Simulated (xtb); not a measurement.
# Si2H5SCl (SMILES [SiH3][SiH](S)Cl): GFN2-xTB

We compute an optimisation with harmonic vibrations of Si2H5SCl. 

Program for the calculation: xtb 6.7.1.

2 further runs of the same task are left out: 1 that didn't finish, 1 set aside as unsound or not needed.

## (1) The system as given

The species is Si2H5SCl (9 atoms), meant as a singlet with charge 0. SMILES: `[SiH3][SiH](S)Cl`. Geometry: a rough force-field guess. This is one conformer, not always the lowest. The run starts from this shape.

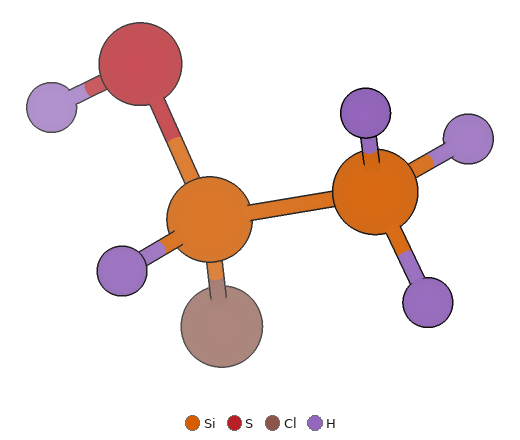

Viewed from a chosen angle; silicon orange, sulfur red, chlorine brown, hydrogen purple.

## (2) An optimisation with harmonic vibrations at GFN2-xTB

.CHRG

```
0
```

.UHF

```
0
```

coord

```
$coord
     -1.024798477385      2.236112923270     -1.485891651793  si
      0.592807085295     -1.323753150300      0.123777061163  si
      1.625731385016     -0.895163265235      3.985054451611  s
     -1.754988651940     -4.257552958782     -0.076344935435  cl
     -1.832278450437      1.957567292500     -4.239978505823  h
     -3.422294011697      3.137890229941     -0.102234183342  h
      0.778189218121      4.449360160431     -1.398019386998  h
      2.953075014953     -2.086824559424     -1.321296506338  h
      2.251986622717     -3.305130991970      4.482430367612  h
$end
```

Command:

```sh
$ xtb coord --ohess --json --gfn2 > out.txt
```

Standard output:

```text
* xtb version 6.7.1
   ID    Z sym.   atoms
    1   14 si     1, 2
    2   16 s      3
    3   17 cl     4
    4    1 h      5-9

           -------------------------------------------------
          |                Calculation Setup                |
           -------------------------------------------------

          program call               : xtb coord --ohess --json --gfn2
          coordinate file            : coord
          omp threads                :                     1

           -------------------------------------------------
          |                 G F N 2 - x T B                 |
           -------------------------------------------------

      * Hamiltonian:
        H0-scaling (s, p, d)           1.850000    2.230000    2.230000
        zeta-weighting                 0.500000
      * Dispersion:
        s8                             2.700000
        a1                             0.520000
        a2                             5.000000
        s9                             5.000000
      * Repulsion:
        kExp                           1.500000    1.000000
        rExp                           1.000000
      * Coulomb:
        alpha                          2.000000
        third order                    shell-resolved
        anisotropic                    true
        a3                             3.000000
        a5                             4.000000
        cn-shift                       1.200000
        cn-exp                         4.000000
        max-rad                        5.000000

          ...................................................
          :                      SETUP                      :
          :.................................................:
          :  # basis functions                  45          :
          :  # atomic orbitals                  41          :
          :  # shells                           17          :
          :  # electrons                        26          :
          :  max. iterations                   250          :
          :  Hamiltonian                  GFN2-xTB          :
          :  restarted?                      false          :
          :  GBSA solvation                  false          :
          :  PC potential                    false          :
          :  electronic temp.          300.0000000     K    :
          :  accuracy                    1.0000000          :
          :  -> integral cutoff          0.2500000E+02      :
          :  -> integral neglect         0.1000000E-07      :
          :  -> SCF convergence          0.1000000E-05 Eh   :
          :  -> wf. convergence          0.1000000E-03 e    :
          :  Broyden damping             0.4000000          :
          :  net charge                          0          :
          :  unpaired electrons                  0          :
          ...................................................

 iter      E             dE          RMSdq      gap      omega  full diag
   1    -13.7687638 -0.137688E+02  0.789E+00    4.87       0.0  T
   2    -13.8947194 -0.125956E+00  0.358E+00    3.84       1.0  T
   3    -13.9044715 -0.975215E-02  0.264E+00    4.28       1.0  T
[... 12 lines of this table left out ...]
  16    -13.9163965 -0.126001E-09  0.101E-04    4.21     331.6  T

   *** convergence criteria satisfied after 16 iterations ***

         #    Occupation            Energy/Eh            Energy/eV
      -------------------------------------------------------------
         1        2.0000           -1.0746083             -29.2416
       ...           ...                  ...                  ...
         7        2.0000           -0.4625555             -12.5868
         8        2.0000           -0.4568067             -12.4303
         9        2.0000           -0.4399562             -11.9718
[... 8 lines of this table left out ...]
        18                         -0.1758670              -4.7856
       ...                                ...                  ...
        41                          0.9943471              27.0576
      -------------------------------------------------------------
                  HL-Gap            0.1545347 Eh            4.2051 eV
             Fermi-level           -0.3125757 Eh           -8.5056 eV

 SCC (total)                   0 d,  0 h,  0 min,  0.009 sec
 SCC setup                      ...        0 min,  0.000 sec (  0.836%)
 Dispersion                     ...        0 min,  0.000 sec (  0.340%)
 classical contributions        ...        0 min,  0.000 sec (  0.086%)
 integral evaluation            ...        0 min,  0.001 sec ( 12.378%)
 iterations                     ...        0 min,  0.006 sec ( 63.744%)
 molecular gradient             ...        0 min,  0.002 sec ( 21.539%)
 printout                       ...        0 min,  0.000 sec (  0.895%)

[... 3 lines left out ...]
         :: total energy             -13.855260799330 Eh    ::
[... 32 lines left out ...]
          :   energy convergence         0.5000000E-05 Eh   :
          :   grad. convergence          0.1000000E-02 Eh/α :
[... 26 lines left out ...]
 * total energy  :   -13.8552608 Eh     change       -0.2110312E-10 Eh
[... 16 lines left out ...]
 * total energy  :   -13.8617083 Eh     change       -0.6447490E-02 Eh
[... 16 lines left out ...]
 * total energy  :   -13.8629652 Eh     change       -0.1256915E-02 Eh
[... 16 lines left out ...]
 * total energy  :   -13.8632221 Eh     change       -0.2568898E-03 Eh
[... 16 lines left out ...]
 * total energy  :   -13.8632383 Eh     change       -0.1617910E-04 Eh
[... 16 lines left out ...]
 * total energy  :   -13.8632828 Eh     change       -0.4456493E-04 Eh
[... 16 lines left out ...]
 * total energy  :   -13.8632899 Eh     change       -0.7058566E-05 Eh
[... 16 lines left out ...]
 * total energy  :   -13.8632949 Eh     change       -0.5040750E-05 Eh
[... 18 lines left out ...]
 * total energy  :   -13.8632968 Eh     change       -0.1855967E-05 Eh
[... 4 lines left out ...]
   *** GEOMETRY OPTIMIZATION CONVERGED AFTER 9 ITERATIONS ***
[... 2 lines left out ...]
 total energy gain   :        -0.0080360 Eh       -5.0427 kcal/mol
[... 15 lines left out ...]
 final structure:
[... 33 lines left out ...]
          |                Final Singlepoint                |
[... 18 lines left out ...]
          :  -> SCF convergence          0.1000000E-05 Eh   :
          :  -> wf. convergence          0.1000000E-03 e    :
[... 10 lines left out ...]
   *** convergence criteria satisfied after 3 iterations ***
[... 28 lines left out ...]
         :: total energy             -13.863296793710 Eh    ::
[... 23 lines left out ...]
writing file <hessian>, containing the non-mass-weighted Hessian matrix in atomic units (Eₕ/Bohr²).
[... 59 lines left out ...]
molecular dipole:
[... 20 lines left out ...]
 * 8 selected distances

     #   Z          #   Z                                           value/Å
     1  14          2  14                                         2.3167136 (max)
     2  14          3  16                                         2.1707033
     2  14          4  17                                         2.0367872
     1  14          5   1                                         1.4642682
     1  14          6   1                                         1.4641893
     1  14          7   1                                         1.4622195
     2  14          8   1                                         1.4621705
     3  16          9   1                                         1.3244984 (min)

 * 5 distinct bonds (by element types)

   Z      Z             #   av. dist./Å        max./Å        min./Å
   1 H   14 Si          4     1.4632119     1.4642682     1.4621705
  14 Si  14 Si          1     2.3167136     2.3167136     2.3167136
   1 H   16 S           1     1.3244984     1.3244984     1.3244984
  14 Si  16 S           1     2.1707033     2.1707033     2.1707033
  14 Si  17 Cl          1     2.0367872     2.0367872     2.0367872

           -------------------------------------------------
          |               Frequency Printout                |
           -------------------------------------------------
 projected vibrational frequencies (cm⁻¹)
eigval :       -0.00    -0.00    -0.00     0.00     0.00     0.00
eigval :       32.58    93.67   117.94   132.86   168.62   372.34
eigval :      450.72   461.86   501.59   514.92   604.93   664.36
eigval :      689.85   777.59   785.03   792.40  2226.59  2253.88
eigval :     2258.07  2273.42  2462.14
 reduced masses (amu)
    1:     11.83    2:     12.42    3:     11.22    4:      7.94    5:     12.67    6:      9.98
    7:      1.03    8:      6.32    9:      2.66   10:      1.89   11:      4.05   12:      6.07
   13:      1.32   14:      1.23   15:      5.58   16:      7.69   17:      1.09   18:      1.05
   19:      1.13   20:      1.10   21:      1.05   22:      1.04   23:      1.04   24:      1.03
   25:      1.05   26:      1.04   27:      1.04
 IR intensities (km·mol⁻¹)
    1:      0.29    2:      0.67    3:      0.05    4:      0.21    5:      0.25    6:      0.13
    7:      0.15    8:      1.33    9:     15.65   10:      5.45   11:     28.94   12:     46.47
   13:     62.88   14:     15.39   15:     37.61   16:      9.90   17:    387.93   18:    205.17
   19:     79.33   20:    377.34   21:    181.26   22:    128.80   23:     95.19   24:    173.65
   25:    338.41   26:    295.78   27:     88.28
 Raman intensities (Ä⁴*amu⁻¹)
    1:      0.00    2:      0.00    3:      0.00    4:      0.00    5:      0.00    6:      0.00
    7:      0.00    8:      0.00    9:      0.00   10:      0.00   11:      0.00   12:      0.00
   13:      0.00   14:      0.00   15:      0.00   16:      0.00   17:      0.00   18:      0.00
   19:      0.00   20:      0.00   21:      0.00   22:      0.00   23:      0.00   24:      0.00
   25:      0.00   26:      0.00   27:      0.00
 output can be read by thermo (or use thermo option).
 writing <g98.out> molden fake output.
 recommended (thermochemical) frequency scaling factor: 1.0
           -------------------------------------------------
          |             Thermodynamic Functions             |
           -------------------------------------------------

c1  symmetry found (for desy threshold:  0.10E+00) used in thermo

          ...................................................
          :                      SETUP                      :
          :.................................................:
          :  # frequencies                          21      :
          :  # imaginary freq.                       0      :
          :  linear?                             false      :
          :  only rotor calc.                    false      :
          :  symmetry                               c1      :
          :  rotational number                       1      :
          :  scaling factor                  1.0000000      :
          :  rotor cutoff                   50.0000000 cm⁻¹ :
          :  imag. cutoff                  -20.0000000 cm⁻¹ :
          :.................................................:

    mode    ω/cm⁻¹     T·S(HO)/kcal·mol⁻¹    T·S(FR)/kcal·mol⁻¹   T·S(vib)
   ------------------------------------------------------------------------
       1     32.58    -1.68933 ( 15.27%)    -1.18297 ( 84.73%)    -1.26027
       2     93.67    -1.06797 ( 92.49%)    -0.87042 (  7.51%)    -1.05313
       3    117.94    -0.93433 ( 96.87%)    -0.80218 (  3.13%)    -0.93020
       4    132.86    -0.86588 ( 98.03%)    -0.76691 (  1.97%)    -0.86394
       5    168.62    -0.73072 ( 99.23%)    -0.69634 (  0.77%)    -0.73046
   ------------------------------------------------------------------------

   temp. (K)  partition function   enthalpy   heat capacity  entropy
                                   cal/mol     cal/K/mol   cal/K/mol   J/K/mol
 298.15  VIB   367.                 3480.603     20.210     21.900
         ROT  0.371E+06              888.727      2.981     28.463
         INT  0.136E+09             4369.331     23.191     50.363
         TR   0.447E+26             1481.212      4.968     40.471
         TOT                        5850.5429    28.1591    90.8336   380.0476

       T/K    H(0)-H(T)+PV         H(T)/Eh          T*S/Eh         G(T)/Eh
   ------------------------------------------------------------------------
    298.15    0.932343E-02    0.517779E-01    0.431580E-01    0.861995E-02
   ------------------------------------------------------------------------

         :::::::::::::::::::::::::::::::::::::::::::::::::::::
         ::                  THERMODYNAMIC                  ::
         :::::::::::::::::::::::::::::::::::::::::::::::::::::
         :: total free energy         -13.854676841855 Eh   ::
         ::.................................................::
         :: total energy              -13.863296793783 Eh   ::
         :: zero point energy           0.042454474084 Eh   ::
         :: G(RRHO) w/o ZPVE           -0.033834522156 Eh   ::
         :: G(RRHO) contrib.            0.008619951928 Eh   ::
         :::::::::::::::::::::::::::::::::::::::::::::::::::::

optimized geometry written to: xtbopt.coord

           -------------------------------------------------
          | TOTAL ENERGY              -13.863296793783 Eh   |
          | TOTAL ENTHALPY            -13.811518886079 Eh   |
          | TOTAL FREE ENERGY         -13.854676841855 Eh   |
          | GRADIENT NORM               0.000460486135 Eh/α |
          | HOMO-LUMO GAP               4.058834313318 eV   |
           -------------------------------------------------

------------------------------------------------------------------------
------------------------------------------------------------------------
 total:
 * wall-time:     0 d,  0 h,  0 min,  0.413 sec
 *  cpu-time:     0 d,  0 h,  0 min,  0.413 sec
 * ratio c/w:     1.000 speedup
 SCF:
 * wall-time:     0 d,  0 h,  0 min,  0.009 sec
 *  cpu-time:     0 d,  0 h,  0 min,  0.009 sec
 * ratio c/w:     1.000 speedup
 ANC optimizer:
 * wall-time:     0 d,  0 h,  0 min,  0.066 sec
 *  cpu-time:     0 d,  0 h,  0 min,  0.066 sec
 * ratio c/w:     1.000 speedup
 analytical hessian:
 * wall-time:     0 d,  0 h,  0 min,  0.329 sec
 *  cpu-time:     0 d,  0 h,  0 min,  0.329 sec
 * ratio c/w:     1.000 speedup
```

Standard error:

```text
normal termination of xtb
```

Run time: 0.43 s. Hardware: 1 thread of Arm Neoverse V1, shared host.

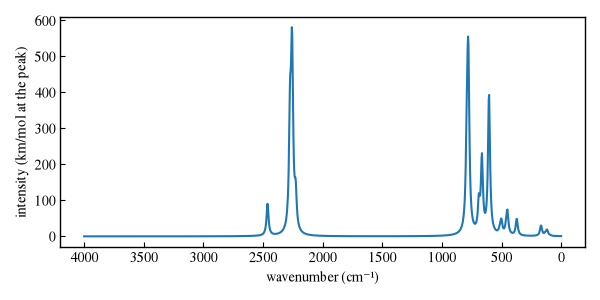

Harmonic infrared spectrum, unscaled, lines broadened by 10 cm⁻¹.

## (3) Outcome

Level: GFN2-xTB.

```
                      quantity          value
       total energy at the end   -13.86330 Eh
                 dipole moment         2.19 D
                   HOMO energy      -10.43 eV
                   LUMO energy       -6.37 eV
                 HOMO–LUMO gap        4.06 eV
             dispersion energy  -19.37 kJ/mol
mean polarisability (D4 model)     91.3 bohr³
    lowest harmonic wavenumber        33 cm⁻¹
   highest harmonic wavenumber      2462 cm⁻¹
             zero-point energy   111.5 kJ/mol
```

What this shows: At the final geometry: Bond lengths: Si1–Si2 2.317 Å, Si2–S3 2.171 Å, Si2–Cl4 2.037 Å, Si1–H5 1.464 Å, Si1–H6 1.464 Å, Si1–H7 1.462 Å, Si2–H8 1.462 Å, S3–H9 1.325 Å. Some angles: Si1–Si2–S3 107.9°, Si1–Si2–Cl4 113.2°, S3–Si2–Cl4 107.9°, Si1–Si2–H8 118.8°, S3–Si2–H8 103.6°, Cl4–Si2–H8 104.5°, Si2–Si1–H5 109.2°, Si2–Si1–H6 112.5°, Si2–Si1–H7 110.0°, Si2–S3–H9 96.9°. All 21 modes are real, so the shape is a minimum at this level. Mulliken charges run from -0.41 on S3 to +0.45 on Si2.
